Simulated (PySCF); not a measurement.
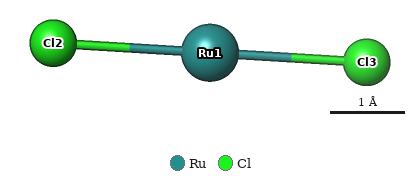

Figure 1. The structure as given in the input (ball-and-stick view, seen at an oblique angle; atoms are numbered from 1 in the order of the input). Sticks mark near contacts. Bond lengths as drawn: Cl–Ru 2.14 Å.

## Frequency calculation of RuCl₂ (charge +1)

System: RuCl₂, charge +1, multiplicity 4.
Method: UKS-based PBE0, Ru def2-TZVP with ECP28, Cl def2-TZVP; non-relativistic Hamiltonian with a scalar-relativistic core potential; density fitting (PySCF 2.14.0).

### The input
```python
from pyscf import gto, scf, dft
mol = gto.M(atom='''
Ru     0.000000    -0.000000    -0.000000
Cl     0.000000    -0.000000     2.144466
Cl    -0.000000     0.000000    -2.144466''',
    basis={'Ru': 'def2-TZVP', 'Cl': 'def2-TZVP'},
    ecp={'Ru': 'def2-TZVP'},
    charge=1, spin=3)
mf = dft.UKS(mol, xc='PBE0')
mf.grids.atom_grid = (75, 302)
aux = {'Ru': 'def2-universal-JKFIT', 'Cl': 'def2-universal-JKFIT'}
mf = mf.density_fit(auxbasis=aux)
mf.conv_tol = 1e-09
mf.diis_space = 10
mf.max_cycle = 60
mf.verbose = 4
mf.kernel()
```

The script is an equivalent of the set-up of the self-consistent field. The run itself was carried out by a driver, which started from the orbitals of the step before it where there was one and computed the further properties.

Hardware: 4 threads of Arm Neoverse V2, 24 GiB of memory available, shared host.

Launched with:
```bash
OMP_NUM_THREADS=4 python axn.py task.json out
```

### The program's output
```
init E= -1014.69603226053
  alpha nocc = 26  HOMO = -0.534446955882723  LUMO = -0.378559396434304
  beta  nocc = 23  HOMO = -0.542765230171649  LUMO = -0.408744804459659
  HOMO = -0.534446955883  LUMO = -0.40874480446  gap/eV = 3.42053
cycle= 1 E= -1014.69603226024  delta_E= 2.96e-10  |g|= 2.72e-05  |ddm|= 2.28e-05
  alpha nocc = 26  HOMO = -0.534443412800506  LUMO = -0.37854407232082
  beta  nocc = 23  HOMO = -0.542749444246483  LUMO = -0.408734893274465
  HOMO = -0.534443412801  LUMO = -0.408734893274  gap/eV = 3.42070
cycle= 2 E= -1014.69603225726  delta_E= 2.98e-09  |g|= 8.43e-05  |ddm|= 6.97e-05
  alpha nocc = 26  HOMO = -0.534446092478945  LUMO = -0.378555742392171
  beta  nocc = 23  HOMO = -0.542761444166796  LUMO = -0.408742605322846
  HOMO = -0.534446092479  LUMO = -0.408742605323  gap/eV = 3.42057
cycle= 3 E= -1014.6960322606  delta_E= -3.34e-09  |g|= 1.08e-06  |ddm|= 5.23e-05
  alpha nocc = 26  HOMO = -0.534446137736285  LUMO = -0.378555834397659
  beta  nocc = 23  HOMO = -0.542761519065811  LUMO = -0.40874281349853
  HOMO = -0.534446137736  LUMO = -0.408742813499  gap/eV = 3.42056
cycle= 4 E= -1014.6960322606  delta_E= -5.46e-12  |g|= 1.41e-06  |ddm|= 4.51e-06
  alpha nocc = 26  HOMO = -0.53444616580282  LUMO = -0.378556006313696
  beta  nocc = 23  HOMO = -0.542761683566735  LUMO = -0.408743000854743
  HOMO = -0.534446165803  LUMO = -0.408743000855  gap/eV = 3.42056
Extra cycle  E= -1014.69603226061  delta_E= -1.82e-12  |g|= 3.36e-06  |ddm|= 5.24e-06
converged SCF energy = -1014.69603226061  <S^2> = 3.8556669  2S+1 = 4.0524891
```

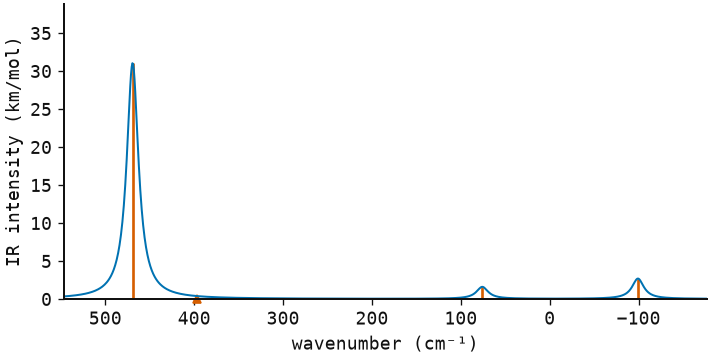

Figure 2. Harmonic infrared spectrum, unscaled: sticks (degenerate modes added up, dark ones marked on the axis) with a Lorentzian envelope of 16 cm⁻¹ full width, scaled to the tallest stick; imaginary modes are drawn at negative wavenumbers. 4 modes from 99i to 469 cm⁻¹, 1 imaginary beyond 8i (99i cm⁻¹): not a clean minimum; so soft a mode can be a shallow saddle, an incomplete relaxation or noise of the force constants. The strongest line is at 469 cm⁻¹ (31 km/mol). All modes, in cm⁻¹ (km/mol): 99i (2.7), 76 (1.6), 397 (0.0), 469 (31). The two bends of a linear molecule should be equal; they aren't, because the electronic state found breaks the axial symmetry.

### Summary

- outcome: converged
- total energy: −1014.696032 hartree
- ⟨S²⟩: 3.856
- zero-point energy: 0.002146 hartree
- wavenumbers, lowest and highest: 99i and 469 cm⁻¹
- wall time: 27 s (CPU time 88 s)
- peak memory: 1.1 GiB

### Remarks

Checks after the run noted: the SCF density has lower symmetry than the nuclear frame.
